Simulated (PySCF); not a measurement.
CH$_{10}$B$_{2}$O$_{2}$Si$_{2}$

```yaml
atoms:
  - { symbol: C, position_ang: [-3.2594, 0.9012, 0.5265] }
  - { symbol: B, position_ang: [-1.7950, 0.3646, 0.6984] }
  - { symbol: Si, position_ang: [-0.6300, 0.0330, -0.8480] }
  - { symbol: O, position_ang: [0.2388, -1.3240, -0.5723] }
  - { symbol: B, position_ang: [1.3935, -1.8821, -0.2415] }
  - { symbol: O, position_ang: [2.4981, -1.1835, 0.0422] }
  - { symbol: Si, position_ang: [3.2112, 0.2571, 0.1817] }
  - { symbol: H, position_ang: [-3.5416, 1.6349, 1.2803] }
  - { symbol: H, position_ang: [-3.4951, 1.3078, -0.4533] }
  - { symbol: H, position_ang: [-3.9311, 0.0551, 0.6886] }
  - { symbol: H, position_ang: [-1.4500, 0.1474, 1.8030] }
  - { symbol: H, position_ang: [-1.2660, -0.3202, -2.1327] }
  - { symbol: H, position_ang: [0.2677, 1.1647, -1.1820] }
  - { symbol: H, position_ang: [1.4604, -3.0604, -0.1885] }
  - { symbol: H, position_ang: [3.3683, 0.8508, -1.1487] }
  - { symbol: H, position_ang: [4.4961, -0.0844, 0.7922] }
  - { symbol: H, position_ang: [2.4273, 1.1499, 1.0431] }
```

Geometry: GFN2-xTB.

These are results of PySCF 2.14.0, B3LYP/def2-SVPD, SCF density, gas phase, not measurements.

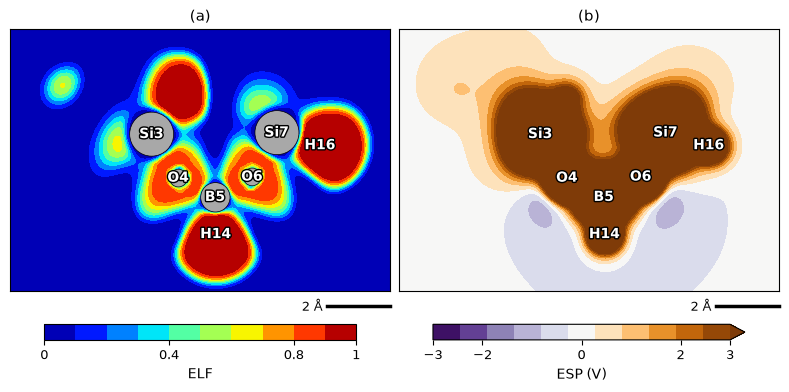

Figure 1. (a) electron localisation function; (b) molecular electrostatic potential on the plane of atoms O4, B5 and H14. Grey discs cover the atomic cores in the ELF map.

Q: What do the fields say about this system?

A: The plane passes through Si, O, B and H nuclei. B–O (1.32 Å): the ELF peaks at about 0.90 between the atoms: a short, strongly polar bond. Si–O (1.61 Å): the ELF peaks at about 0.85 between the atoms; a polar covalent bond. B–H (1.18 Å): the ELF climbs to about 1 towards the hydrogen, as it does in any bond to H (an ordinary covalent bond to hydrogen). Si–H (1.46 Å): the ELF climbs to about 1 towards the hydrogen. The ELF also peaks beside O4 and O6, away from the bonds: lone-pair regions. In this plane, outside the dense part of the molecule, the potential is most negative (−1.1 V) near O6.

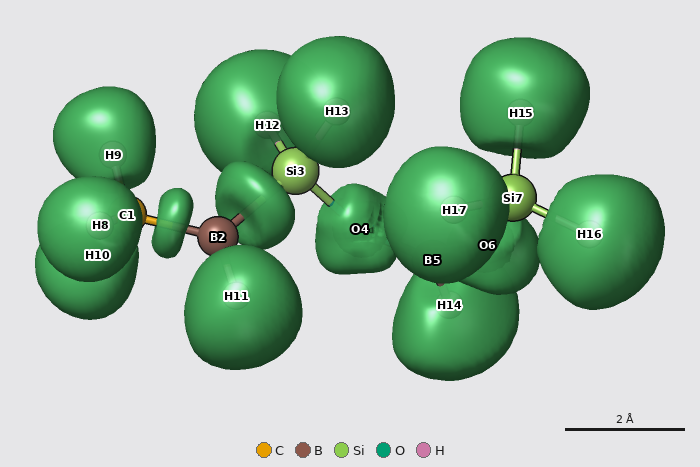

Figure 2. Isosurface of the ELF at 0.8 (green), seen from one side. Core shells and regions of very low density are left out.

Q: Describe the localisation domains.

A: The ELF exceeds this value in one region between bonded B–C atoms (shared pairs), one region between bonded B–Si atoms (shared pairs), ten regions around hydrogen nuclei and two regions on O in which the atom's valence shell and bonds are merged. Along the contacts the grid gives the following. C–B (1.57 Å): the ELF peaks at about 1 between the atoms (a shared electron pair).

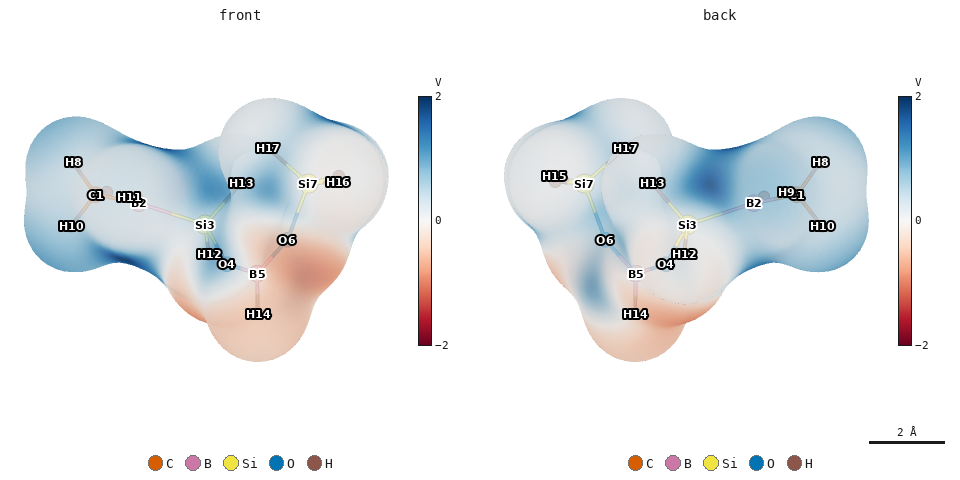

Figure 3. The electrostatic potential painted on the density surface at 0.002 e/bohr³, seen from the front and from behind; red is negative and blue positive.

Q: Describe the electrostatic potential map.

A: The most negative region (about −0.9 V) lies over O4 and O6, the most positive (about +1.9 V) over B2.

Q: How polar is the molecule by this calculation?

A: Its dipole moment is 2.38 D.

The TDDFT B3LYP/def2-SVPD run behind this (17 atoms in its input) took 96 s (wall time) on one thread of Arm Neoverse N1, with a peak memory of 0.94 GiB. The host was shared with other jobs.
